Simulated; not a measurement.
# C(111) with CF3 on 25 % of the top atoms and H on the rest: bands and core levels, part 2 of 3

Aim: core-level components, unfolded bands and work function of C(111) with CF3 on 25 % of the top atoms and H on the rest.

DFT, PBE, plane-wave PAW, default files, scalar-relativistic.

So far: The starting structure; Bands by layer.

## Step 2: Bands by layer (continued)

Simulated valence spectra by photon energy, shown to 13 eV, since a deeper line would dwarf them at some energies; the 100 % can be that line's tail at the edge; this run's widths, added to any smearing of the DOS itself: Gaussian 0.15 eV, Lorentzian 0.1 eV plus 0.03 an eV of depth. Intensity against binding energy, zero at the valence-band maximum; values in % of the maximum within 13 eV:

| binding energy (eV) | 21.2 eV | 60 eV | 1486.7 eV | 5950 eV |
| --- | --- | --- | --- | --- |
| 0 | 5.07 | 1.57 | 0.919 | 0.738 |
| 2 | 43.3 | 12.6 | 6.28 | 4.75 |
| 4 | 98.0 | 40.6 | 23.0 | 16.1 |
| 6 | 89.6 | 60.9 | 40.8 | 28.1 |
| 8 | 57.9 | 27.4 | 36.1 | 34.1 |
| 10 | 53.4 | 61.6 | 98.1 | 98.0 |
| 12 | - | 15.2 | 46.2 | 49.5 |

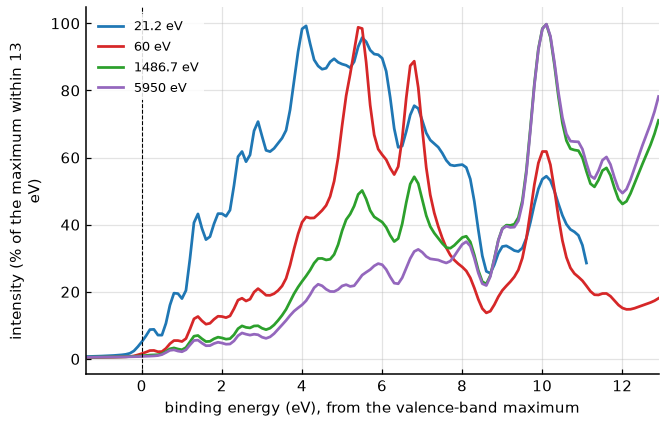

Intensity against binding energy.

Maxima picked by a test of local sharpness, so broad peaks and shoulders can be missing; peaks within 0.45 eV of a curve's cut are left out. Valence peaks, by row, the first 40 of 51 rows:

| photon energy (eV) | binding energy (eV) | height (% of the maximum within 13 eV) | main shell | its share (%) |
| --- | --- | --- | --- | --- |
| 21.2 | 10.08 | 54.49 | C 2p | 62.45 |
| 21.2 | 9.08 | 33.81 | C 2p | 76.18 |
| 21.2 | 6.83 | 75.7 | C 2p | 60.32 |
| 21.2 | 5.53 | 95.89 | C 2p | 66.81 |
| 21.2 | 4.78 | 89.53 | C 2p | 82.44 |
| 21.2 | 4.08 | 100 | C 2p | 83.51 |
| 21.2 | 2.88 | 71.12 | C 2p | 93.19 |
| 21.2 | 2.48 | 62.43 | C 2p | 92.95 |
| 21.2 | 1.93 | 43.64 | C 2p | 91.91 |
| 21.2 | 1.38 | 43.81 | C 2p | 88.63 |
| 21.2 | 0.8303 | 20.02 | C 2p | 95.55 |
| 21.2 | 0.2803 | 9.142 | C 2p | 97.08 |
| 60 | 26.18 | 18.22 | F 2s | 84.63 |
| 60 | 15.73 | 11.1 | C 2s | 61.55 |
| 60 | 14.58 | 13.84 | C 2s | 56.8 |
| 60 | 13.13 | 19.19 | F 2p | 43.44 |
| 60 | 11.58 | 19.6 | C 2p | 38.58 |
| 60 | 10.08 | 62.27 | F 2p | 72.55 |
| 60 | 6.78 | 89.64 | F 2p | 84.6 |
| 60 | 5.43 | 100 | F 2p | 82.49 |
| 60 | 4.13 | 42.37 | C 2p | 49.08 |
| 60 | 2.88 | 20.98 | C 2p | 80.01 |
| 60 | 2.48 | 18.25 | C 2p | 80.52 |
| 60 | 1.93 | 12.82 | C 2p | 79.6 |
| 60 | 1.38 | 12.82 | C 2p | 77.21 |
| 1487 | 26.18 | 320.5 | F 2s | 99.7 |
| 1487 | 18.33 | 39.35 | C 2s | 94.17 |
| 1487 | 16.88 | 48.28 | C 2s | 94.1 |
| 1487 | 15.73 | 64.54 | C 2s | 93.6 |
| 1487 | 14.63 | 75.96 | C 2s | 90.17 |
| 1487 | 13.18 | 78.92 | C 2s | 61.67 |
| 1487 | 11.58 | 57.11 | C 2s | 77.38 |
| 1487 | 10.08 | 100 | F 2s | 41.96 |
| 1487 | 8.08 | 36.67 | C 2s | 73.79 |
| 1487 | 6.78 | 54.27 | F 2p | 56.41 |
| 1487 | 5.48 | 50.42 | F 2p | 65.6 |
| 1487 | 4.43 | 30.09 | C 2s | 54.95 |
| 1487 | 2.88 | 10 | C 2s | 52.29 |
| 5950 | 26.18 | 409.1 | F 2s | 99.84 |
| 5950 | 18.33 | 42.61 | C 2s | 94.03 |

The planar mean, electrostatic potential oscillates, so the rows of the table below give means over windows of 1 Å about each position, cut where the curve ends. Its maxima inside the range that stand out by 2 % of the span (Å: eV): 7.4: -0.0796, 9.4: -0.982, 11.4: -1.10, 13.6: -0.774, 18.3: 5.24. Its minima: 7.1: -1.20, 8.4: -19.9, 10.4: -20.1, 12.4: -20.3, 14.9: -6.54.

From the valence-band maximum. Table of planar mean, electrostatic potential by z; means over each step:

| z (Å) | planar mean, electrostatic potential (eV) |
| --- | --- |
| 0 | 4.43 |
| 1 | 3.93 |
| 2 | 3.72 |
| 3 | 3.72 |
| 4 | 3.72 |
| 5 | 3.70 |
| 6 | 3.33 |
| 7 | -0.0696 |
| 8 | -13.0 |
| 9 | -8.50 |
| 10 | -12.3 |
| 11 | -9.68 |
| 12 | -11.3 |
| 13 | -10.4 |
| 14 | -1.84 |
| 15 | -4.53 |
| 16 | 4.23 |
| 17 | 5.22 |
| 18 | 5.24 |
| 19 | 5.24 |
| 20 | 5.24 |
| 21 | 5.05 |

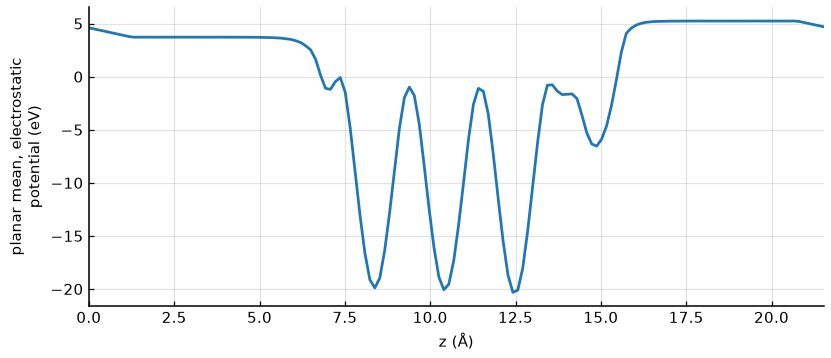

Planar mean, electrostatic potential, plotted against z.

The intensity has structure finer than the step of the table below, so its rows give means over 2 eV, whole bins alone (the curve runs from -28.5 to 1.39 eV). Peaks (eV: height): F K -10.0: 54.1, -5.4: 99.8; F K, E along x -10.0: 61.3, -5.4: 98.8; F K, E along y -10.0: 61.3, -5.4: 98.8; F K, E along z -9.9: 40.2, -5.6: 105; C K -4.2: 100.0.

Shapes are the site's partial DOS without matrix elements, which overweights lines from ligand s bands. The intensity by emission energy less the core level's binding energy, zero at the valence-band maximum; means over each step; 7 of 8 lines; values in % of the unpolarised maximum:

| emission energy less the core level's binding energy (eV) | F K | F K, E along x | F K, E along y | F K, E along z | C K | C K, E along x | C K, E along y |
| --- | --- | --- | --- | --- | --- | --- | --- |
| -26 | 0.618 | 0.648 | 0.648 | 0.557 | 2.28 | 3.30 | 3.30 |
| -24 | 0.198 | 0.207 | 0.207 | 0.180 | 0.505 | 0.624 | 0.624 |
| -22 | 0.187 | 0.195 | 0.195 | 0.173 | 0.584 | 0.611 | 0.611 |
| -20 | 0.262 | 0.264 | 0.264 | 0.260 | 2.99 | 3.08 | 3.08 |
| -18 | 0.462 | 0.437 | 0.437 | 0.512 | 8.65 | 9.21 | 9.21 |
| -16 | 1.18 | 1.14 | 1.14 | 1.25 | 14.4 | 15.4 | 15.4 |
| -14 | 6.54 | 7.62 | 7.62 | 4.37 | 16.6 | 18.3 | 18.3 |
| -12 | 12.5 | 15.4 | 15.4 | 6.74 | 26.9 | 26.7 | 26.7 |
| -10 | 38.2 | 42.2 | 42.2 | 30.2 | 37.1 | 35.4 | 35.4 |
| -8 | 31.8 | 28.2 | 28.2 | 39.1 | 51.9 | 48.9 | 48.9 |
| -6 | 88.5 | 83.9 | 83.9 | 97.6 | 77.8 | 75.0 | 75.0 |
| -4 | 31.9 | 29.2 | 29.2 | 37.3 | 91.8 | 87.9 | 87.9 |
| -2 | 3.80 | 2.81 | 2.81 | 5.78 | 56.2 | 56.1 | 56.1 |
| 0 | 0.894 | 0.743 | 0.743 | 1.19 | 9.32 | 11.4 | 11.4 |

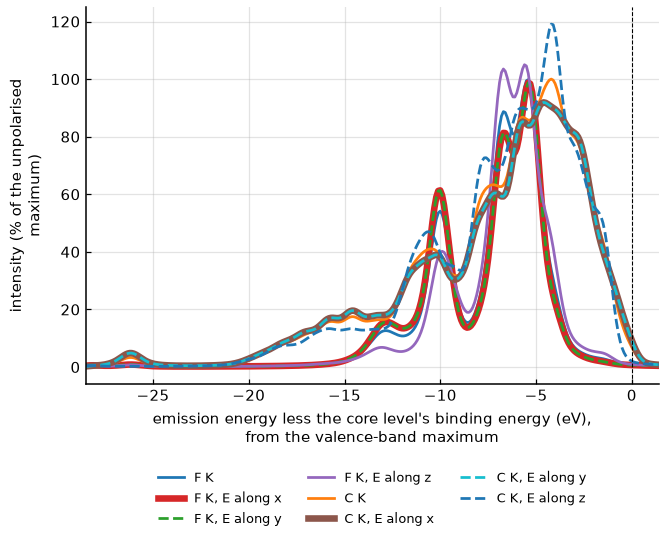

Intensity against emission energy less the core level's binding energy.

Sums over each group's atoms; left-over states aren't shared out by site. Site centres, by row:

| group | element | shell | occupied states | centre of occupied part (eV) | centre up to the window's top (eV) |
| --- | --- | --- | --- | --- | --- |
| adsorbate | C | 2s | 0.6846 | -14.58 | -4.736 |
| adsorbate | C | 2p | 2.196 | -14.34 | -4.057 |
| adsorbate | F | 2s | 4.612 | -23.84 | -22.19 |
| adsorbate | F | 2p | 16.04 | -7.375 | -6.59 |
| adsorbate | H | 1s | 2.446 | -7.565 | -3.95 |
| layer 1 | C | 2s | 3.88 | -13.12 | -9.679 |
| layer 1 | C | 2p | 12.56 | -6.723 | -4.853 |
| layer 2 | C | 2s | 3.756 | -13.33 | -10.07 |
| layer 2 | C | 2p | 12.11 | -7.097 | -5.234 |
| layer 3 | C | 2s | 3.794 | -13.14 | -10.06 |
| layer 3 | C | 2p | 12.15 | -7.025 | -5.221 |
| middle | C | 2s | 3.79 | -13.17 | -10.12 |
| middle | C | 2p | 12.16 | -7.037 | -5.306 |
| other layers | C | 2s | 7.701 | -13.05 | -9.597 |
| other layers | C | 2p | 24.67 | -6.734 | -4.852 |
| other layers | H | 1s | 3.413 | -7.131 | -2.412 |

Window up to 8.0 eV. Shell moments, by row:

| element | shell | occupied states an atom | centre of occupied part (eV) | rms width of occupied part (eV) | centre up to the window's top (eV) | rms width up to the window's top (eV) |
| --- | --- | --- | --- | --- | --- | --- |
| C | 2s | 0.9443 | -13.19 | 4.353 | -9.622 | 8.56 |
| C | 2p | 3.034 | -7.106 | 4.541 | -5.001 | 6.491 |
| F | 2s | 1.537 | -23.84 | 5.786 | -22.19 | 8.856 |
| F | 2p | 5.348 | -7.375 | 2.901 | -6.59 | 4.241 |
| H | 1s | 0.837 | -7.312 | 4.296 | -2.993 | 7.202 |

Shapes are the site's partial DOS without matrix elements, which overweights lines from ligand s bands. Emission peaks, by row:

| line | energy (eV) | height (%) |
| --- | --- | --- |
| F K | -12.83 | 12.65 |
| F K | -10.03 | 54.18 |
| F K | -6.68 | 88.85 |
| F K | -5.43 | 100 |
| F K, E along x | -12.78 | 15.66 |
| F K, E along x | -10.03 | 61.55 |
| F K, E along x | -6.68 | 81.5 |
| F K, E along x | -5.38 | 98.97 |
| F K, E along y | -12.78 | 15.66 |
| F K, E along y | -10.03 | 61.55 |
| F K, E along y | -6.68 | 81.5 |
| F K, E along y | -5.38 | 98.97 |
| F K, E along z | -13.03 | 6.836 |
| F K, E along z | -9.88 | 40.22 |
| F K, E along z | -6.68 | 103.5 |
| F K, E along z | -5.58 | 105.1 |
| C K | -14.58 | 17.51 |
| C K | -10.48 | 41.05 |
| C K | -7.23 | 63.34 |
| C K | -5.73 | 86.8 |
| C K | -4.18 | 100 |
| C K, E along x | -26.18 | 4.867 |
| C K, E along x | -14.58 | 19.62 |
| C K, E along x | -10.23 | 38.99 |
| C K, E along x | -7.13 | 60.51 |
| C K, E along x | -5.68 | 85.25 |
| C K, E along x | -4.58 | 91.92 |
| C K, E along y | -26.18 | 4.867 |
| C K, E along y | -14.58 | 19.62 |
| C K, E along y | -10.23 | 38.99 |
| C K, E along y | -7.13 | 60.51 |
| C K, E along y | -5.68 | 85.25 |
| C K, E along y | -4.58 | 91.92 |
| C K, E along z | -10.63 | 47.05 |
| C K, E along z | -7.63 | 72.77 |
| C K, E along z | -5.73 | 89.95 |
| C K, E along z | -4.18 | 119.3 |

The spectra weight each projected shell by its atomic cross section (Dirac–Hartree–Slater) and angular factor, for linear light with the analyser at 0° from the polarisation. Broadening, on top of any smearing of the DOS itself: a Gaussian of 0.15 eV and a Lorentzian of 0.1 eV plus 0.03 times the binding energy (full widths), Fermi edge at 300 K. Each atom is damped by exp[−depth/(λ cos θ)], θ = 30° from the normal, λ from the universal curve. Curves are cut 10 eV under the photon energy, above any shell that the free atom's threshold puts out of reach, or at the lower edge of the window: 11.2 eV at 21.2 eV, 28.5 eV at 60 eV, 28.5 eV at 1486.7 eV and 28.5 eV at 5950 eV. Dipole terms alone, which is rough above 3 keV; no background, satellites or final-state effects.

How the area divides among the shells (%):

| shell | 21.2 eV | 60 eV | 1486.7 eV | 5950 eV |
| --- | --- | --- | --- | --- |
| C 2s | 2.6 | 12.9 | 44.8 | 44.7 |
| C 2p | 78.9 | 30.4 | 2.0 | 0.4 |
| F 2s | 0.0 | 5.4 | 44.9 | 53.0 |
| F 2p | 12.8 | 50.3 | 8.1 | 1.8 |
| H 1s | 5.7 | 1.0 | 0.1 | 0.1 |

Regions along c: top from 12.4 to 19.0 Å, middle from 9.2 to 12.4 Å, bottom from 3.0 to 9.2 Å. The top region's edge passes close to a layer, so the weights are only a guide.

States with weight above 0.08 nearest the zero at K of the zone, within the window kept, -6.5 to 7.5 eV (levels that the program groups as degenerate share a row):

| E (eV) | weight, total | weight, top | weight, middle | weight, bottom |
| --- | --- | --- | --- | --- |
| -5.71 | 0.45 | 0.26 | 0.09 | 0.11 |
| -5.55 | 0.30 | 0.27 | 0.02 | 0.01 |
| -5.07 | 0.72 | 0.16 | 0.06 | 0.50 |
| -4.93 | 0.59 | 0.14 | 0.40 | 0.05 |
| -4.91 | 0.20 | 0.02 | 0.10 | 0.08 |
| -4.87 | 0.78 | 0.05 | 0.42 | 0.31 |
| -4.82 | 0.39 | 0.09 | 0.27 | 0.03 |
| -4.53 | 0.60 | 0.22 | 0.16 | 0.21 |
| -3.96 | 0.19 | 0.11 | 0.06 | 0.02 |
| 5.63 | 0.26 | 0.22 | 0.04 | 0.01 |

States with weight above 0.08 nearest the zero at Γ of the zone, within the window kept, -6.5 to 7.5 eV (levels that the program groups as degenerate share a row):

| E (eV) | weight, total | weight, top | weight, middle | weight, bottom |
| --- | --- | --- | --- | --- |
| -5.18 | 0.16 | 0.10 | 0.03 | 0.03 |
| -4.43 | 0.90 | 0.32 | 0.27 | 0.31 |
| -1.98 | 1.99 | 0.26 | 1.40 | 0.33 |
| -1.25 | 0.96 | 0.24 | 0.43 | 0.28 |
| -1.06 | 1.99 | 0.54 | 0.55 | 0.91 |
| 0.00 | 1.99 | 0.28 | 0.99 | 0.72 |
| 2.93 | 1.00 | 0.01 | 0.05 | 0.86 |
| 4.38 | 0.95 | 0.37 | 0.04 | 0.12 |
| 4.76 | 0.94 | 0.42 | 0.04 | 0.16 |
| 5.45 | 0.23 | 0.15 | 0.07 | 0.01 |

States with weight above 0.08 nearest the zero at M of the zone, within the window kept, -6.5 to 7.5 eV (levels that the program groups as degenerate share a row):

| E (eV) | weight, total | weight, top | weight, middle | weight, bottom |
| --- | --- | --- | --- | --- |
| -5.36 | 0.67 | 0.09 | 0.45 | 0.12 |
| -5.18 | 0.28 | 0.10 | 0.06 | 0.12 |
| -4.96 | 0.33 | 0.32 | 0.01 | 0.01 |
| -4.78 | 0.66 | 0.25 | 0.14 | 0.28 |
| -4.26 | 0.33 | 0.09 | 0.09 | 0.15 |
| -4.19 | 0.67 | 0.18 | 0.17 | 0.31 |
| -3.25 | 0.33 | 0.05 | 0.16 | 0.12 |
| -3.01 | 0.66 | 0.15 | 0.33 | 0.18 |
| -2.93 | 0.33 | 0.04 | 0.17 | 0.12 |
| -2.90 | 0.67 | 0.11 | 0.35 | 0.20 |

The largest force component on a free atom is 0.025 eV/Å, so the atoms are at rest for these settings too.

The run (SCF, states at listed k-points and DOS, PBE, H7C25F3, 35 atoms, k-mesh 6×6×1, cutoff 420 eV) took 2.8 min on 4 threads of Arm Neoverse N1, shared host.

(Continued in part 3 of 3.)

[Hosts, paths, dates, database ids (printed as entryN), source tags and the programs' standing remarks are cut or masked in the printed files.]

[Maps of the electrostatic potential energy from the program leave out the sawtooth potential of an applied field or a dipole correction, so their vacuum need not be flat; work functions include it.]
